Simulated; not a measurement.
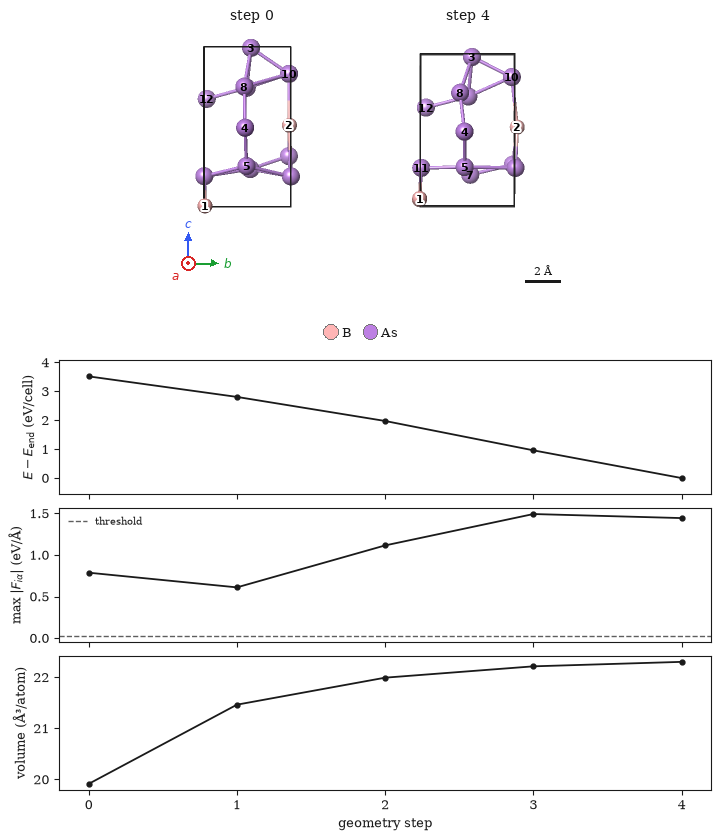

First and last geometry of a relaxation of solid BAs$_{5}$ (a generated structure, set up in P1) (coarse preliminary run), with the history of the run. Style: ball-and-stick. Shown: the cell of the calculation, reduced to other axes, along the a axis. Lengths and directions refer to the drawn axes.

Computed with an electronic-structure code, DFT PBE, scalar-relativistic, plane waves, PAW. Settings: plane-wave cutoff 420 eV; k-point mesh 4 × 4 × 4; occupations gaussian; smearing width 0.2 eV; no spin polarisation; cell and atoms relaxed; force threshold 0.025 eV/Å; at most 60 steps.

Q: Did the run converge, and what did it change?

A: The run was cut off at its time limit before the relaxation converged, so the last structure is only a point on the way. The energy falls by 3.519 eV per cell of the calculation in 4 geometry steps. Largest force component: 0.79 eV/Å at the start, 1.4 eV/Å at the end. Pressure: 4.23 GPa at the start and −1.30 GPa at the end. The largest move relative to the cell is that of an As atom, 0.63 Å along [1 0 1]. By element the largest moves are As 0.63 Å, B 0.61 Å. The drawn cell changes as follows: a 5.052 → 5.480 Å (+8.5 %), b 5.057 → 5.502 Å (+8.8 %), c 9.355 → 8.879 Å (−5.1 %), α 90.1° → 89.9°, β 90.4° → 89.0°, γ 90.7° → 90.5°; the volume changes by +12.0 %. Some distances before and after: As–B 2.991 → 3.889 Å, As–B 2.929 → 2.055 Å, As–As 3.252 → 4.117 Å, As–B 2.933 → 2.128 Å. Among the angles between lasting bonds that change: As–As–As 129.3° → 168.8°, As–As–As 72.5° → 91.0°, As–As–As 116.4° → 134.6°. The space group stays P1 (No. 1). The run took 4.5 min on 1 thread of Intel(R) Xeon(R) Platinum 8488C (Sapphire Rapids), on a shared host, peak memory 0.88 GiB.
